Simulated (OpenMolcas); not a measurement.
## Multiconfigurational calculation for Cu²⁺ complex

Cu²⁺ with 6 ligands (CN; octahedron, 2.08 Å), neutralised by 6 outer point charges of +0.67 e, whose field is part of the energies. Computed at this level: state-averaged SS-CASPT2, IPEA shift 0.25, imaginary shift 0.1 hartree, closed shells 3s 3p of the metal and the valence shells of the ligands correlated, active space 9 electrons in the shell 3d, basis ANO-RCC-VDZP on the metal and ANO-RCC-VDZP on the ligands, DKH2 scalar Hamiltonian, spin-orbit coupling by RASSI with atomic mean-field integrals (OpenMolcas).

## The input
```
&GATEWAY
Coord
13

Cu 0.0 0.0 0.0
C 2.080000 0.000000 0.000000
N 3.240000 0.000000 0.000000
C 0.000000 2.080000 0.000000
N 0.000000 3.240000 0.000000
C -2.080000 0.000000 0.000000
N -3.240000 0.000000 0.000000
C 0.000000 -2.080000 0.000000
N 0.000000 -3.240000 0.000000
C 0.000000 0.000000 2.080000
N 0.000000 0.000000 3.240000
C 0.000000 0.000000 -2.080000
N 0.000000 0.000000 -3.240000
Basis=Cu.ANO-RCC-VDZP,C.ANO-RCC-VDZP,N.ANO-RCC-VDZP
Group=XYZ
NoMove
AngMom=0.0 0.0 0.0
AMFI
RICD
XField
3 Angstrom 0
5.640000 0.000000 0.000000 0.666667
0.000000 5.640000 0.000000 0.666667
0.000000 0.000000 5.640000 0.666667
&SEWARD
&RASSCF
FileOrb=start.orb
Symmetry=1
Spin=2
nActEl=9 0 0
Inactive=24 27
Ras2=5 0
CIRoot=5 5 1
SDav=5
CIMx=300
Iter=150 100
PrWF=0.3
OrbListing=Nothing
MaxOrb=0
LevShft=1.0
>>> COPY $Project.JobIph JOB001
&RASSI
NrOfJobIphs=1 5
1 2 3 4 5
IphNames
JOB001
EJob
SpinOrbit
DIPRint=1.0
SOCoupling=1000.0
Subsets=2
Property=9
'ANGMOM' 1 'ANGMOM' 2 'ANGMOM' 3 'MLTPL  1' 1 'MLTPL  1' 2 'MLTPL  1' 3
'AMFI' 1 'AMFI' 2 'AMFI' 3
SOProperty=3
'ANGMOM' 1 'ANGMOM' 2 'ANGMOM' 3
>>> COPY JOB001 $Project.JobIph
&CASPT2
Multistate=5 1 2 3 4 5
NoMult
Frozen=8 9
IPEA=0.25
Imaginary=0.1
MaxIter=60
WThr=0.0 0.3 0.05
PrWF=0.5
NoMix
```

The file start.orb holds starting orbitals from an earlier step. A driver script formed the levels outside the program, from RASSI's spin-orbit matrix and the CASPT2 energies (for multi-state variants, the effective Hamiltonian), averaged over the components of each term or state. The log and the time are those of the CASPT2 step.

Launched with:
```bash
OMP_NUM_THREADS=1 MOLCAS_MEM=2457 MOLCAS_PROJECT=a pymolcas a.inp > a.log  # once for each step of the input, in one work folder
```

## Output (extracts)
```
--- CASPT2 ---
Orbital specifications:
      -----------------------

      Symmetry species                           1   2
                                                ag  au
      Frozen orbitals                            8   9
      Inactive orbitals                         16  18
      Active orbitals                            5   0
      Secondary orbitals                        70  76
      Deleted orbitals                           0   0
      Number of basis functions                 99 103
Type of calculation                        SS-CASPT2
      Fock operator                              state-specific
      IPEA shift                                 0.25
      Real shift                                 0.00
      Imaginary shift                            0.10
      The input orbitals will be transformed to quasi-canonical
Reference energy:       -2208.5781709192
      E2 (Non-variational):      -2.3925222336
      Shift correction:          -0.0032722184
      E2 (Variational):          -2.3957944520
      Total energy:           -2210.9739653712
      Residual norm:              0.0000003632
      Reference weight:           0.56556
      Contributions to the CASPT2 correlation energy
      Active & Virtual Only:         -0.3056667107
      One Inactive Excited:          -0.2787997070
      Two Inactive Excited:          -1.8080558159
Reference energy:       -2208.5781709192
      E2 (Non-variational):      -2.3925210136
      Shift correction:          -0.0032723162
      E2 (Variational):          -2.3957933298
      Total energy:           -2210.9739642490
      Residual norm:              0.0000001810
      Reference weight:           0.56556
      Contributions to the CASPT2 correlation energy
      Active & Virtual Only:         -0.3056665479
      One Inactive Excited:          -0.2787985609
      Two Inactive Excited:          -1.8080559047
::    CASPT2 Root  1     Total energy:  -2210.97396537
::    CASPT2 Root  2     Total energy:  -2210.97396425
::    CASPT2 Root  3     Total energy:  -2210.89968844
::    CASPT2 Root  4     Total energy:  -2210.89968844
::    CASPT2 Root  5     Total energy:  -2210.89967860
```

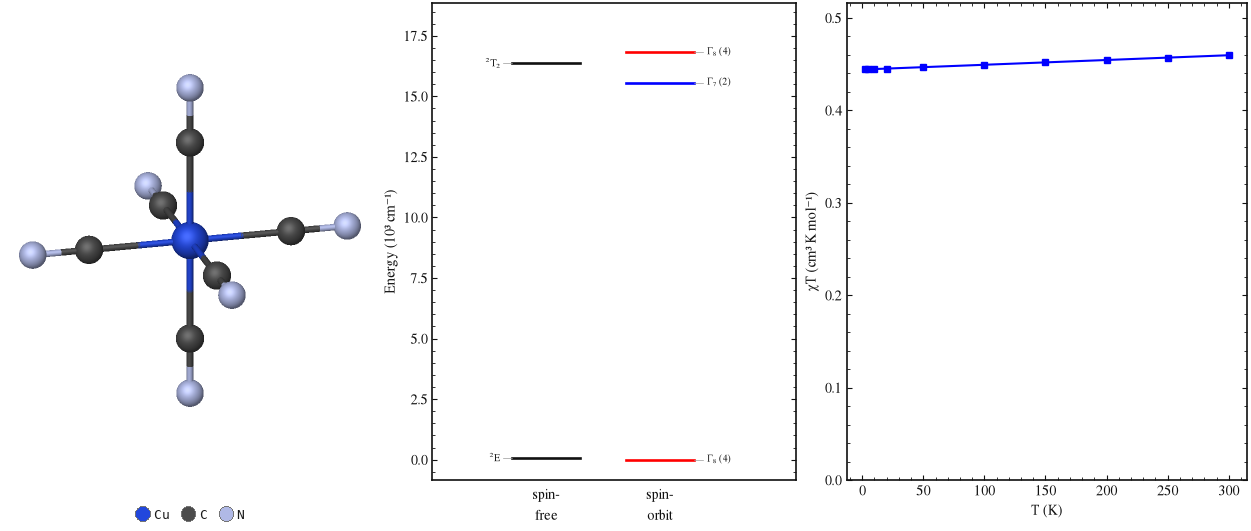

*Cu²⁺ (3d⁹) with 6 ligands, CN⁻ (bound by C), at 2.08 Å (arrangement: octahedron, Oh), neutralised by outer point charges of +0.67 e, and its levels and susceptibility. Labels give the representation in O, Td, D4 or D3 as the site allows (double group for half-integer spin) where it could be assigned and, in brackets, the degeneracy; spin-free states, where drawn, share the zero of the spin-orbit levels. Powder susceptibility by Van Vleck's formula.*

The ground level is Γ₈, 4-fold degenerate, 100 % from states of spin multiplicity 2. The next level lies at 15,600 cm⁻¹ (Γ₇). The lowest spin-free state is ²E, from the free-ion D term; of the same spin there follows at 16,300 cm⁻¹ (²T₂) above it. A ligand-field fit to the spin-free states gives |10Dq| = 16,300 cm⁻¹. χT is 0.444 cm³ K mol⁻¹ at 2 K and 0.460 at 300 K, an effective moment of 1.92 μB.

## Key numbers

- outcome: converged
- energy of the lowest spin-free term: −2210.97396 hartree
- energy of the lowest spin-orbit level: −2210.97423 hartree
- CASPT2 correlation energy: −2.3958 hartree
- largest spread among components of a term: 2.2 cm⁻¹
- lowest reference weight: 0.566
- hardware: 1 thread of Arm Neoverse V2, 24 GiB of memory available, shared host
- wall time: 42 s
- peak memory: 0.18 GiB

## Remarks

Limits: orbital doublet at a regular site, Jahn-Teller distortion not allowed for; covalent bonds, ligand orbitals missing from the active space; with a single d shell and no ligand orbitals active, the ligand field and the g values of a late 3d ion can be well off; distances are set from ionic radii, not optimised.
